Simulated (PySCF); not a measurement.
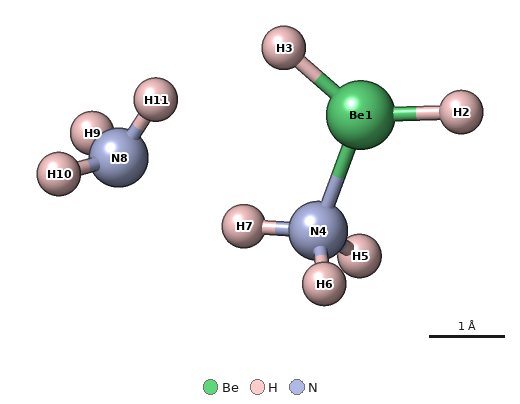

*The input geometry (ball-and-stick view, seen at a tilt; atoms are numbered from 1 in the order of the input). Sticks mark near contacts.*

Bond lengths as drawn: Be–H 1.37 to 1.38 Å, Be–N 1.76 Å and H–N 1.02 to 1.04 Å.

BeN₂H₈: interaction-energy calculation

System: BeN₂H₈.
Method: wB97M-D3(BJ)/def2-TZVPD interaction energy, counterpoise and uncorrected, gas phase (PySCF 2.14.0).

The geometry comes from this level: PBE0-D3(BJ)/def2-SVPD.

## What the program printed
```
part 1, own basis, geometry of the cluster
coarse grid: 10032 points
cycle   1  E = -15.8881488718  dE = -1.589e-01  |g| = 1.174e-01  |ddm| = 1.023e+00
cycle   2  E = -15.8965576580  dE = -8.409e-03  |g| = 2.785e-02  |ddm| = 1.568e-01
cycle   3  E = -15.8974092562  dE = -8.516e-04  |g| = 8.723e-03  |ddm| = 6.473e-02
cycle   4  E = -15.8974954534  dE = -8.620e-05  |g| = 1.455e-03  |ddm| = 2.047e-02
cycle   5  E = -15.8974980897  dE = -2.636e-06  |g| = 2.422e-04  |ddm| = 3.037e-03
final grid: 21776 points
cycle   6  E = -15.8974977313  dE = -5.481e-08  |g| = 8.392e-05  |ddm| = 4.506e-04
cycle   7  E = -15.8974977386  dE = -7.305e-09  |g| = 3.157e-05  |ddm| = 1.258e-04
cycle   8  E = -15.8974977399  dE = -1.294e-09  |g| = 2.588e-06  |ddm| = 6.857e-05
cycle   9  E = -15.8974977399  dE = -8.296e-12  |g| = 6.334e-07  |ddm| = 6.499e-06
converged SCF energy = -15.8974977399

part 2, own basis, geometry of the cluster
coarse grid: 12536 points
cycle   1  E = -56.5691846760  dE = -1.520e-01  |g| = 2.969e-01  |ddm| = 1.084e+00
[... 73 cycles left out ...]
cycle   7  E = -72.4935723165  dE = -1.947e-09  |g| = 9.900e-06  |ddm| = 2.496e-04
cycle   8  E = -72.4935723167  dE = -1.807e-10  |g| = 2.479e-06  |ddm| = 4.439e-05
converged SCF energy = -72.4935723167

parts 2 and 3 in the basis of the cluster
final grid: 75992 points
cycle   1  E = -113.1844357329  dE = -7.498e-03  |g| = 3.127e-02  |ddm| = 9.232e-01
cycle   2  E = -113.1849139776  dE = -4.782e-04  |g| = 1.664e-02  |ddm| = 1.960e-01
cycle   3  E = -113.1849838042  dE = -6.983e-05  |g| = 7.835e-03  |ddm| = 4.518e-02
cycle   4  E = -113.1850042679  dE = -2.046e-05  |g| = 7.646e-04  |ddm| = 2.610e-02
cycle   5  E = -113.1850047182  dE = -4.503e-07  |g| = 2.099e-04  |ddm| = 2.980e-03
cycle   6  E = -113.1850047575  dE = -3.929e-08  |g| = 8.310e-05  |ddm| = 1.053e-03
cycle   7  E = -113.1850047596  dE = -2.110e-09  |g| = 2.529e-05  |ddm| = 1.416e-04
cycle   8  E = -113.1850047602  dE = -5.244e-10  |g| = 4.219e-06  |ddm| = 1.613e-04
converged SCF energy = -113.1850047602

Interaction energy (kcal/mol)
  counterpoise      -45.276
  uncorrected       -45.905
  dispersion part    -3.184
  deformation        11.558
  binding           -33.718

Decomposition of the uncorrected value (kcal/mol)
  electrostatic     -76.728
  Pauli              78.860
  orbital           -44.853
  dispersion         -3.184

Charge of each part in the cluster: -0.113 0.082 0.031

Pairs (kcal/mol): 1-2 -34.729, 1-3 -2.948, 2-3 -1.893
  two-body sum -39.569, many-body rest -5.707
```

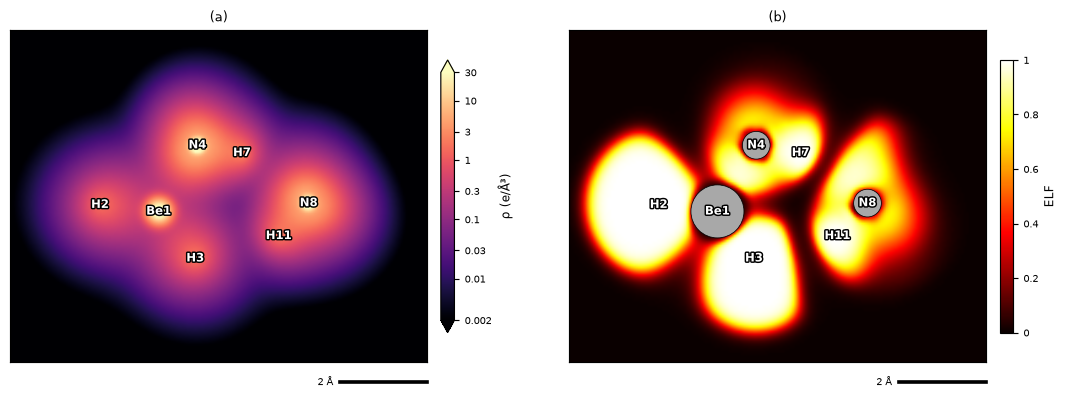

*(a) total electron density; (b) electron localisation function on the plane of atoms Be1, N4 and H7. Grey discs, where drawn, cover atomic cores.*

The section cuts through Be, H and N sites.

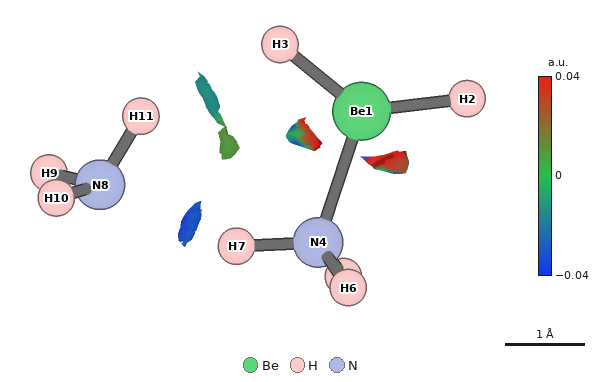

*Non-covalent interaction (NCI) plot: the surface where the reduced density gradient is 0.4, for densities under 0.05 a.u., coloured by sign(λ₂)ρ; seen face on.*

This output came from the following input.

## Input file
```
{"job": {"kind": "inter", "xc": "wB97M-D3(BJ)", "basis": "def2-TZVPD", "pairs": true}, "charge": 0, "multiplicity": 1, "parts": [{"atoms": "0-2", "charge": 0, "multiplicity": 1}, {"atoms": "3-6", "charge": 0, "multiplicity": 1}, {"atoms": "7-10", "charge": 0, "multiplicity": 1}]}
Be     0.021385    -0.375613    -0.889659
H      0.783562     0.015989     0.177004
H     -1.177834    -1.043943    -1.034356
N      0.710908     0.059363    -2.452999
H      0.993413     1.037484    -2.489409
H      1.558820    -0.478667    -2.629912
H      0.036037    -0.137579    -3.218310
N     -1.614869    -0.851507    -3.897836
H     -2.368740    -0.245074    -4.207868
H     -1.666839    -1.702843    -4.449690
H     -1.799394    -1.100454    -2.921387
```

The first line tells a small driver script what to run in PySCF; the rest is the geometry in Å.

Launch command:
```bash
OMP_NUM_THREADS=1 python <driver script> task.json out
```

## Summary

| quantity | value |
| --- | --- |
| outcome | converged |
| total energy | −129.157680 hartree |
| interaction energy, counterpoise-corrected | −45.28 kcal/mol |
| HOMO | −9.13 eV |
| LUMO | 0.50 eV |
| dipole moment | 5.47 D |
| hardware | 1 CPU thread, shared host |
| wall time | 55 s |
| peak memory | 0.6 GiB |

Hardware: one thread of Arm Neoverse V2. The machine was shared with other jobs.
